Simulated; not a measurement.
**F$_{2}$Ga$_{2}$H$_{4}$S$_{2}$: density, localisation and related maps**

```yaml
atoms:
  - { symbol: F, position_ang: [-0.3323, 1.2033, -1.7646] }
  - { symbol: F, position_ang: [-0.0554, 1.9961, 0.9347] }
  - { symbol: Ga, position_ang: [-0.8938, 0.6727, -0.1765] }
  - { symbol: Ga, position_ang: [1.8116, 1.3942, 1.0660] }
  - { symbol: S, position_ang: [0.8543, -0.7821, 0.4677] }
  - { symbol: S, position_ang: [2.8209, 2.1832, -0.7167] }
  - { symbol: H, position_ang: [-2.3674, 0.4048, 0.1981] }
  - { symbol: H, position_ang: [0.3398, -1.0492, 1.6913] }
  - { symbol: H, position_ang: [2.2334, 1.4190, 2.5580] }
  - { symbol: H, position_ang: [1.7343, 1.9403, -1.4933] }
```

Geometry: PBE0-D4/def2-SVP.

Level of theory: isolated molecule in a Gaussian basis; Kohn-Sham density functional theory, functional PBE0.

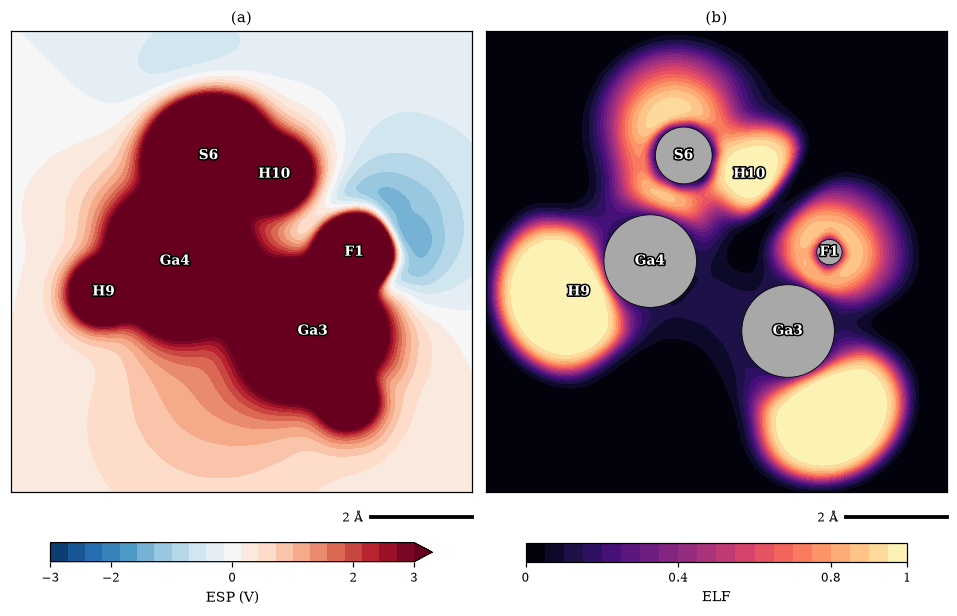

Figure 1. (a) electrostatic potential; (b) ELF on the plane of atoms Ga4, S6 and H10. Grey discs cover the atomic cores in the ELF map.

Q: What do the fields say about this system?

A:
- The plane passes through F, Ga, S and H nuclei.
- Ga–F (1.77 Å): the ELF peaks at about 0.85 in the valence shell of F, 0.5 Å from its nucleus, and is about 0.15 at the midpoint.
- Ga–S (2.20 Å): the ELF peaks at about 0.85 in the valence shell of S, 0.9 Å from its nucleus, and is about 0.70 at the midpoint.
- S–H (1.36 Å): the ELF climbs to about 1 towards the hydrogen, as it does in any bond to H.
- The ELF also peaks beside F1 and S6, away from the bonds: lone-pair regions.
- In this plane, outside the dense part of the molecule, the potential is most negative (−1.5 V) near F1.

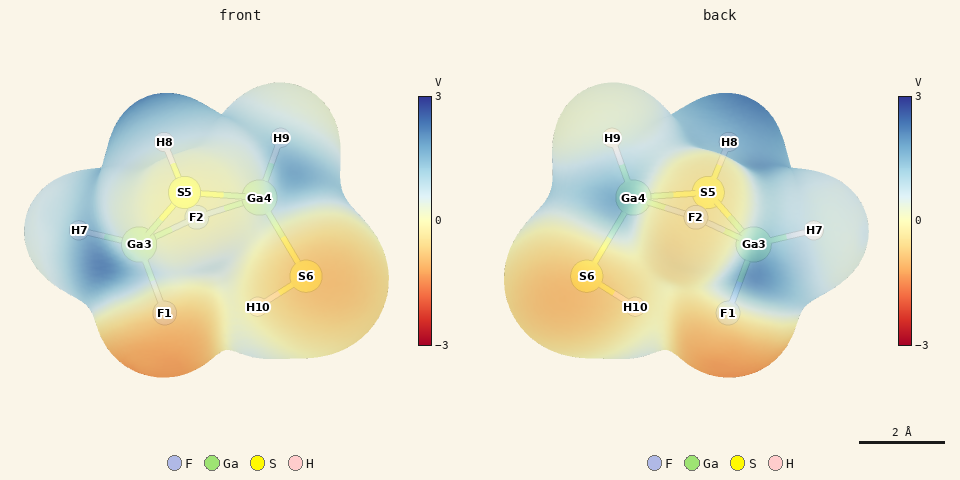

Figure 2. The molecular electrostatic potential painted on the density surface at 0.002 e/bohr³, seen from the front and from behind; red is negative and blue positive.

Q: Describe the electrostatic potential map.

A: The most negative region (about −1.3 V, or −30 kcal/mol for a unit charge) lies over F1, the most positive (about +2.2 V, or +51 kcal/mol for a unit charge) over Ga3 and H8.

Q: How polar is the molecule by this calculation?

A: Its dipole moment is 3.93 D.

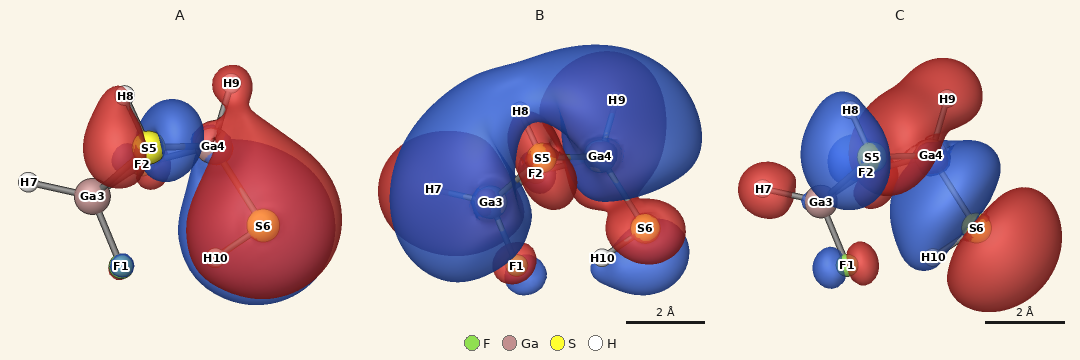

Figure 3. Three frontier orbitals at ±0.04 Å⁻³ᐟ² (red and blue are the two phases), in no order.

Q: Order the three orbitals by energy and name them.

A: C is the HOMO−1 (−8.92 eV). Its weight (Hirshfeld) is mainly on S6 (about 60 %), Ga4 (about 15 %) and S5 (about 15 %). A is the HOMO (−7.47 eV). Its weight (Hirshfeld) is mainly on S6 (about 80 %) and Ga4 (about 10 %); largely a lone pair of S6. B is the LUMO (−0.75 eV). By Hirshfeld shares it lies mainly on Ga4 (about 30 %), Ga3 (about 30 %) and S5 (about 15 %).

Q: What is the HOMO–LUMO gap?

A: 6.72 eV between the orbital energies.

Timing: the run behind this (10 atoms in its input) needed 11 s of wall time on 2 threads of Arm Neoverse V2. Command: `dft run input.yaml --threads 2 --pin off --max-ram 6090MiB --events-out events.jsonl --progress --plain --runs-dir runs`. The host was shared with other jobs. The program was a development build.
